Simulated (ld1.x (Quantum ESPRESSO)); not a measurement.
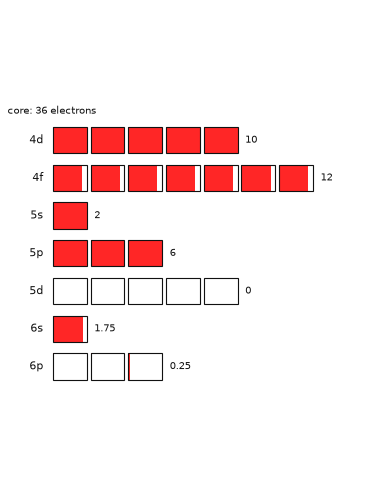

**Figure 1.** The valence shells of the reference configuration: a box for each of the 2l + 1 orbitals, shaded by the share of the shell that is filled, with the electron count at the right.

**Pseudopotential generation, with input and output: Er**

- system: erbium (Er, Z = 68), core [Kr], reference valence 4d10 4f12 5s2 5p6 5d0 6s1.75 6p0.25, valence charge 32.
- method: TM potential, PBEsol, scalar-relativistic, made with ld1.x (Quantum ESPRESSO) 7.5

**The input**
```
 &input
   title='Er', zed=68., rel=1, dft='PBESOL', iswitch=3,
   config='[Xe] 4f12 5d0 6s1.75 6p0.25',
   nld=4, rlderiv=2.35, eminld=-14.0, emaxld=5.0, deld=0.04
 /
 &inputp
   pseudotype=2, tm=.true., lloc=2,
   nlcc=.true., new_core_ps=.true.,
   file_pseudopw='Er.UPF', file_wfcaegen='ae.wfc', file_wfcncgen='nc.wfc', file_beta='beta', file_chi='chi'
 /
4
5S  1  0   2.00   0.00  2.15  2.15  0.0
5P  2  1   6.00   0.00  2.15  2.15  0.0
4F  4  3  12.00   0.00  0.55  0.55  0.0
4D  3  2  10.00   0.00  1.00  1.00  0.0
 &test
   configts(1)='4d10 4f12 5s2 5p6 5d0 6s1.75 6p0.25'
 /
```

Hardware: 1 CPU thread, shared host.

Command:
```bash
ld1.x < Er.in > Er.out
```

**Log**
```
     Program LD1 v.7.5
     --------------------------- All-electron run ----------------------------

     Er
     scalar relativistic calculation

     atomic number is 68.00
     dft =PBESOL   lsd =0 sic =0 latt =0  beta=0.20 tr2=1.0E-14
     Exchange-correlation= PBESOL
                           (   1   4  10   8   0   0   0)
     mesh =1267 r(mesh) = 100.03222 a.u. xmin = -7.00 dx = 0.01250
     1 Ry =  13.60569312 eV, c = 137.03599908

     n l     nl                  e(Ry)          e(Ha)          e(eV)
     1 0     1S 1( 2.00)     -4215.4958     -2107.7479    -57354.7429
     2 0     2S 1( 2.00)      -708.2302      -354.1151     -9635.9633
     2 1     2P 1( 6.00)      -626.4419      -313.2209     -8523.1758
     3 0     3S 1( 2.00)      -158.6917       -79.3459     -2159.1111
     3 1     3P 1( 6.00)      -133.8177       -66.9089     -1820.6830
     4 0     4S 1( 2.00)       -31.3044       -15.6522      -425.9187
     4 1     4P 1( 6.00)       -23.1241       -11.5620      -314.6192
     3 2     3D 1(10.00)      -102.6827       -51.3414     -1397.0698
     5 0     5S 1( 2.00)        -3.8449        -1.9225       -52.3131
     5 1     5P 1( 6.00)        -1.9713        -0.9857       -26.8213
     4 2     4D 1(10.00)       -12.1725        -6.0862      -165.6147
     4 3     4F 1(12.00)        -0.2628        -0.1314        -3.5751
     5 2     5D 1( 0.00)        -0.0888        -0.0444        -1.2084
     6 0     6S 1( 1.75)        -0.2997        -0.1498        -4.0775
     6 1     6P 1( 0.25)        -0.0957        -0.0478        -1.3020

     final scf error:  8.0E-15 reached in  44 iterations

     Etot =  -26164.313423 Ry,  -13082.156712 Ha, -355983.619209 eV

     Ekin =   28368.184750 Ry,   14184.092375 Ha,  385968.816160 eV
     Encl =  -64223.576549 Ry,  -32111.788275 Ha, -873806.273793 eV
     Eh   =   10237.914260 Ry,    5118.957130 Ha,  139293.919638 eV
     Exc  =    -546.835883 Ry,    -273.417942 Ha,   -7440.081214 eV

     normalization and overlap integrals

     s(1S/1S) =  1.000000  <r> =   0.0204  <r2> =    0.0006  r(max) =   0.0128
     s(2S/2S) =  1.000000  <r> =   0.0865  <r2> =    0.0088  r(max) =   0.0728
     s(2P/2P) =  1.000000  <r> =   0.0767  <r2> =    0.0072  r(max) =   0.0596
     s(3S/3S) =  1.000000  <r> =   0.2254  <r2> =    0.0581  r(max) =   0.2081
     s(3P/3P) =  1.000000  <r> =   0.2246  <r2> =    0.0585  r(max) =   0.2030
     s(4S/4S) =  1.000000  <r> =   0.5082  <r2> =    0.2917  r(max) =   0.4750
     s(4P/4P) =  1.000000  <r> =   0.5392  <r2> =    0.3309  r(max) =   0.4931
     s(3D/3D) =  1.000000  <r> =   0.2038  <r2> =    0.0488  r(max) =   0.1662
     s(5S/5S) =  1.000000  <r> =   1.2528  <r2> =    1.7699  r(max) =   1.1113
     s(5P/5P) =  1.000000  <r> =   1.4961  <r2> =    2.5568  r(max) =   1.2751
     s(4D/4D) =  1.000000  <r> =   0.5839  <r2> =    0.3960  r(max) =   0.5120
     s(4F/4F) =  1.000000  <r> =   0.8316  <r2> =    0.9719  r(max) =   0.5120
     s(5D/5D) =  1.000000  <r> =   3.5139  <r2> =   16.1329  r(max) =   2.0761
     s(6S/6S) =  1.000000  <r> =   3.9779  <r2> =   18.0515  r(max) =   3.3384
     s(6P/6P) =  1.000000  <r> =   5.7748  <r2> =   38.7032  r(max) =   4.6786

     ------------------------ End of All-electron run ------------------------

     --------------------- Generating NC pseudopotential ---------------------

      Generating local pot.: lloc=2, matching radius rcloc =   1.0000

      Computing core charge for nlcc:

       r > 0.33 : true rho core
      Core charge pseudized with two Bessel functions
      Integrated core pseudo-charge :  28.49

      Wfc   5S  rcut= 2.129  Using Troullier-Martins method

      Wfc   5P  rcut= 2.129  Using Troullier-Martins method

      Wfc   4F  rcut= 0.552  Using Troullier-Martins method

       Warning: n=2, l=0 expected 1 nodes, found 2
       Setting wfc to zero for this iteration
       (This warning will only be printed once per wavefunction)

       Warning: n=3, l=1 expected 1 nodes, found 2
       Setting wfc to zero for this iteration
       (This warning will only be printed once per wavefunction)

     ------------------- End of pseudopotential generation -------------------

     --------------------------- All-electron run ----------------------------

     Er
     scalar relativistic calculation

     atomic number is 68.00
     dft =PBESOL   lsd =0 sic =0 latt =0  beta=0.20 tr2=1.0E-14
     Exchange-correlation= PBESOL
                           (   1   4  10   8   0   0   0)
     mesh =1267 r(mesh) = 100.03222 a.u. xmin = -7.00 dx = 0.01250
     1 Ry =  13.60569312 eV, c = 137.03599908

     n l     nl                  e(Ry)          e(Ha)          e(eV)
     1 0     1S 1( 2.00)     -4215.4958     -2107.7479    -57354.7429
     2 0     2S 1( 2.00)      -708.2302      -354.1151     -9635.9633
     2 1     2P 1( 6.00)      -626.4419      -313.2209     -8523.1758
     3 0     3S 1( 2.00)      -158.6917       -79.3459     -2159.1111
     3 1     3P 1( 6.00)      -133.8177       -66.9089     -1820.6830
     4 0     4S 1( 2.00)       -31.3044       -15.6522      -425.9187
     4 1     4P 1( 6.00)       -23.1241       -11.5620      -314.6192
     3 2     3D 1(10.00)      -102.6827       -51.3414     -1397.0698
     5 0     5S 1( 2.00)        -3.8449        -1.9225       -52.3131
     5 1     5P 1( 6.00)        -1.9713        -0.9857       -26.8213
     4 2     4D 1(10.00)       -12.1725        -6.0862      -165.6147
     4 3     4F 1(12.00)        -0.2628        -0.1314        -3.5751
     5 2     5D 1( 0.00)        -0.0888        -0.0444        -1.2084
     6 0     6S 1( 1.75)        -0.2997        -0.1498        -4.0775
     6 1     6P 1( 0.25)        -0.0957        -0.0478        -1.3020

     final scf error:  8.0E-15 reached in  44 iterations

     Etot =  -26164.313423 Ry,  -13082.156712 Ha, -355983.619209 eV

     Ekin =   28368.184750 Ry,   14184.092375 Ha,  385968.816160 eV
     Encl =  -64223.576549 Ry,  -32111.788275 Ha, -873806.273793 eV
     Eh   =   10237.914260 Ry,    5118.957130 Ha,  139293.919638 eV
     Exc  =    -546.835883 Ry,    -273.417942 Ha,   -7440.081214 eV

     normalization and overlap integrals

     s(1S/1S) =  1.000000  <r> =   0.0204  <r2> =    0.0006  r(max) =   0.0128
     s(2S/2S) =  1.000000  <r> =   0.0865  <r2> =    0.0088  r(max) =   0.0728
     s(2P/2P) =  1.000000  <r> =   0.0767  <r2> =    0.0072  r(max) =   0.0596
     s(3S/3S) =  1.000000  <r> =   0.2254  <r2> =    0.0581  r(max) =   0.2081
     s(3P/3P) =  1.000000  <r> =   0.2246  <r2> =    0.0585  r(max) =   0.2030
     s(4S/4S) =  1.000000  <r> =   0.5082  <r2> =    0.2917  r(max) =   0.4750
     s(4P/4P) =  1.000000  <r> =   0.5392  <r2> =    0.3309  r(max) =   0.4931
     s(3D/3D) =  1.000000  <r> =   0.2038  <r2> =    0.0488  r(max) =   0.1662
     s(5S/5S) =  1.000000  <r> =   1.2528  <r2> =    1.7699  r(max) =   1.1113
     s(5P/5P) =  1.000000  <r> =   1.4961  <r2> =    2.5568  r(max) =   1.2751
     s(4D/4D) =  1.000000  <r> =   0.5839  <r2> =    0.3960  r(max) =   0.5120
     s(4F/4F) =  1.000000  <r> =   0.8316  <r2> =    0.9719  r(max) =   0.5120
     s(5D/5D) =  1.000000  <r> =   3.5139  <r2> =   16.1329  r(max) =   2.0761
     s(6S/6S) =  1.000000  <r> =   3.9779  <r2> =   18.0515  r(max) =   3.3384
     s(6P/6P) =  1.000000  <r> =   5.7748  <r2> =   38.7032  r(max) =   4.6786

     ------------------------ End of All-electron run ------------------------

     Computing logarithmic derivative in   2.33792

       Warning: n=1, l=0 expected 0 nodes, found 1
       Setting wfc to zero for this iteration
       (This warning will only be printed once per wavefunction)

       Warning: n=2, l=1 expected 0 nodes, found 1
       Setting wfc to zero for this iteration
       (This warning will only be printed once per wavefunction)

       Warning: n=4, l=3 expected 0 nodes, found 1
       Setting wfc to zero for this iteration
       (This warning will only be printed once per wavefunction)

       Warning: n=3, l=2 expected 0 nodes, found 2
       Setting wfc to zero for this iteration
       (This warning will only be printed once per wavefunction)

 %%%%%%%%%%%%%%%%%%%%%%%%%%%%%%%%%%%%%%%%%%%%%%%%%%%%%%%%%%%%%%%%%%%%%%%%%%%%%%
     Error in routine run_pseudo (1):
     Errors in PS-KS equation
 %%%%%%%%%%%%%%%%%%%%%%%%%%%%%%%%%%%%%%%%%%%%%%%%%%%%%%%%%%%%%%%%%%%%%%%%%%%%%%

     stopping ...
```

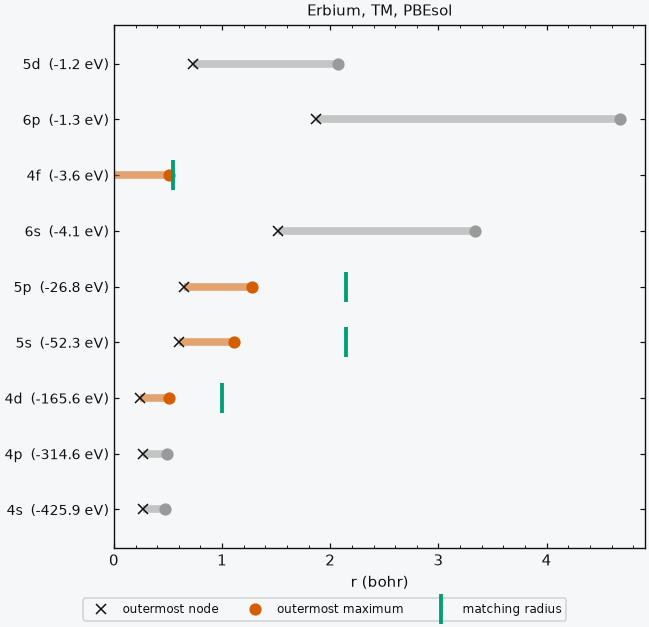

**Figure 2.** Outer shells of the all-electron reference atom: each bar runs from the outermost node (or the nucleus) to the outermost maximum of u(r); the tick is the radius chosen for the pseudo-wave. Shells without a tick have no pseudo-wave of their own. Levels, nodes and maxima are from ld1.x, scalar-relativistic.

- Radii against the shells: 4d: 1.00 bohr, outside the maximum; 5s: 2.15 bohr, outside the maximum; 5p: 2.15 bohr, outside the maximum; 4f: 0.55 bohr, outside the maximum.

**Outcome**

| quantity | value |
| --- | --- |
| outcome | ended with an error |
| wall time | 1.2 s |

**What went wrong**

The generator stopped with the message “run_pseudo: Errors in PS-KS equation”. In words: the pseudo-atom solver did not find the valence states with the expected number of nodes, which is the usual sign of a ghost state.
